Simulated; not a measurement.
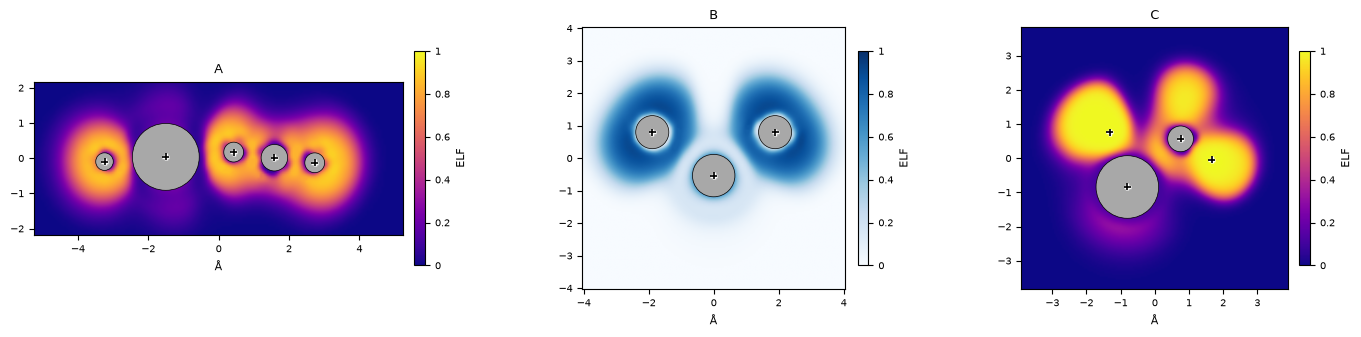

The ELF of 3 systems, each on a plane through atoms (crosses mark nuclei in the plane; grey discs cover the cores).

Computed with isolated molecule in a Gaussian basis; Kohn-Sham density functional theory, functional PBE0.

System 1: CCuFO2 (SMILES O=C=[O+][Cu-][F]), the molecular plane. Geometry: B3LYP-D3(BJ)/def2-SVP.

| atom | x (Å) | y (Å) | z (Å) |
| --- | --- | --- | --- |
| C | -3.4763 | 2.2336 | -2.4062 |
| Cu | -3.3736 | -0.5508 | -1.0784 |
| F | -3.2831 | -2.0582 | -0.1999 |
| O | -3.4845 | 3.3259 | -2.7808 |
| O | -3.4710 | 1.1240 | -2.0397 |

System 2: Cl4Sn (SMILES [Cl][Sn]([Cl])([Cl])[Cl]), the plane of atoms Cl1, Sn5 and Cl2. Geometry: PBE0-D3(BJ)/def2-SVP; core potentials replace the inner electrons of Sn.

```yaml
atoms:
  - { symbol: Cl, position_ang: [-1.4417, 2.4183, -1.9280] }
  - { symbol: Cl, position_ang: [-1.0975, -1.2275, -0.9893] }
  - { symbol: Cl, position_ang: [-0.6203, 1.4528, 1.6336] }
  - { symbol: Cl, position_ang: [1.9591, 0.9946, -1.0919] }
  - { symbol: Sn, position_ang: [-0.3001, 0.9096, -0.5939] }
```

System 3: CH5Ga (triplet), the plane of atoms C1, Ga2 and H5. Geometry: PBE-D3(BJ)/def2-SVP.

```xyz
7

C    -0.6327   -1.5397    1.5172
Ga    0.8486   -0.2277    0.8127
H    -0.9383   -1.8116    2.5371
H    -1.3616   -1.5868    0.6796
H     1.2557   -1.0393    2.2253
H     0.4220    1.2791    1.0069
H     1.6221   -0.7586   -0.4503
```

Which map belongs to which system?

Panel A is system 1, CCuFO2: the plane holds C, Cu, F and O. C–O (1.15 Å): the ELF peaks at about 0.80 between the atoms (a multiple bond). Panel B is system 2, Cl4Sn: the plane holds Cl and Sn. Sn–Cl (2.32 Å): the ELF peaks at about 0.80 in the valence shell of Cl, 0.8 Å from its nucleus, and drops to about 0.20 between the two atoms. Panel C is system 3, CH5Ga: the plane holds C, Ga and H. C–Ga (2.10 Å): the ELF peaks at about 0.85 in the valence shell of C, 0.7 Å from its nucleus, and is about 0.45 at the midpoint.

Cost: 3 timed runs behind this (inputs of 5 to 7 atoms) took 7.5 to 29 s of wall time each, on one thread of Arm Neoverse V1. Launch command: `dft run input.yaml --threads 1 --pin off --max-ram 2610MiB --events-out events.jsonl --progress --plain --runs-dir runs`. The hosts were shared, and the program was a development build.
